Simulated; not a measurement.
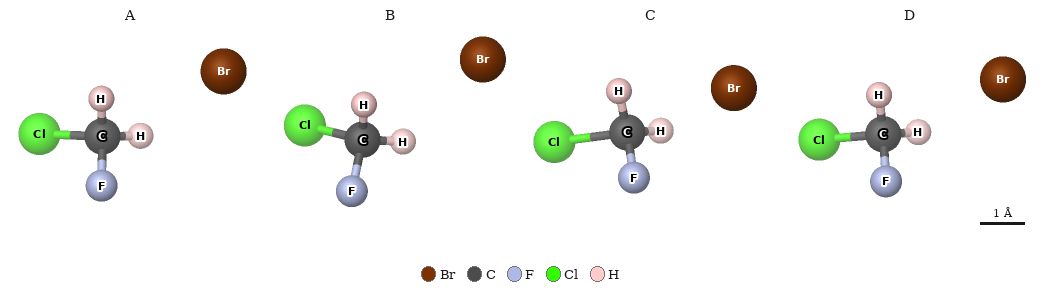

4 geometries from one relaxation of CH$_{2}$BrClF (charge −1) (started from a transition state, displaced along its imaginary mode), in shuffled order. Style: ball-and-stick. Shown at a tilt.

Computed with RKS PBE0-D4/def2-TZVPD. Settings: force threshold 0.005 eV/Å; at most 200 steps.

Q: Put them in the order of the run, from the start to the converged end.

A: C, D, A, B. They are steps 0, 2, 3, 10, at +34.7 kJ/mol, +10.1 kJ/mol, +1.74 kJ/mol relative to the last. After 10 geometry steps the energy has fallen by 34.7 kJ/mol. The largest force component goes from 1.3 to 0.0022 eV/Å. The atom that moves furthest after the best rigid fit is the Br atom (0.75 Å). By element the largest moves are Br 0.75 Å, F 0.62 Å, Cl 0.46 Å, H 0.39 Å, C 0.20 Å. Near-neighbour distances that change, for instance: Br–C 2.863 → 3.412 Å, C–Cl 1.987 → 1.791 Å, C–F 1.326 → 1.363 Å, C–H 1.121 → 1.087 Å. Among the angles between lasting bonds that change: H–C–H 116.6° → 110.1°, Cl–C–H 102.0° → 108.5°, F–C–H 112.8° → 110.6°. The run took 24 s on 4 threads of Oxide Virtual Turin-like, on a shared host.

Limits of the set-up: the start holds two separate molecules, 2.7 Å apart at their closest, whose relative position is a soft coordinate.
